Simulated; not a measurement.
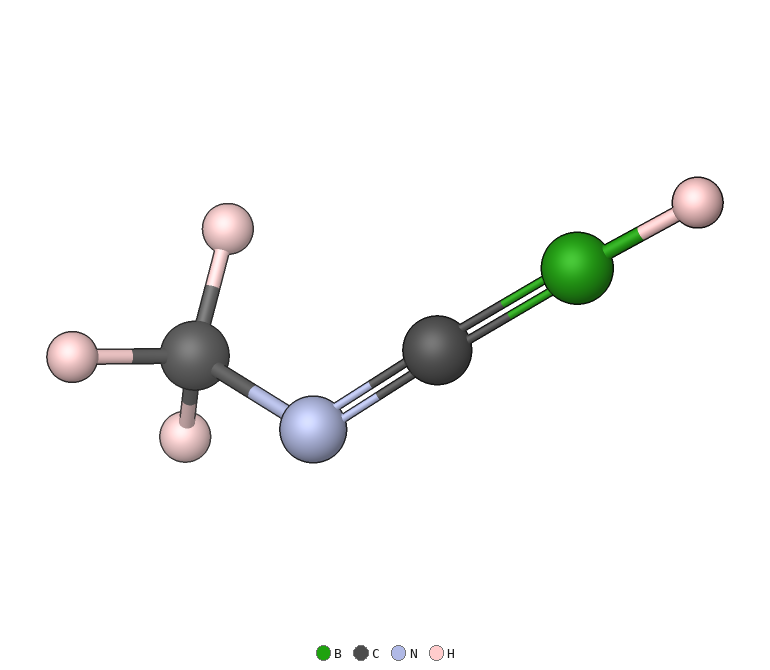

Source: calculation with the program.

Ball-and-stick drawing of a structure. Multiple sticks mark multiple bonds (one Kekulé form).

Identify the structure.

Formula C₂H₄BN. As SMILES it reads `B=C=NC`. It has no ring. Among its groups: B–H bond. The point group is Cs. Coordination: 1 B linear; 1 C linear; 1 N bent; 1 C tetrahedral.

Timing: a run of the PBE0-D4/def2-TZVP relaxation behind this (8 atoms in its input) took 26 s of wall time on 2 threads of Arm Neoverse V1. The host was shared with other jobs. The program was a development build.
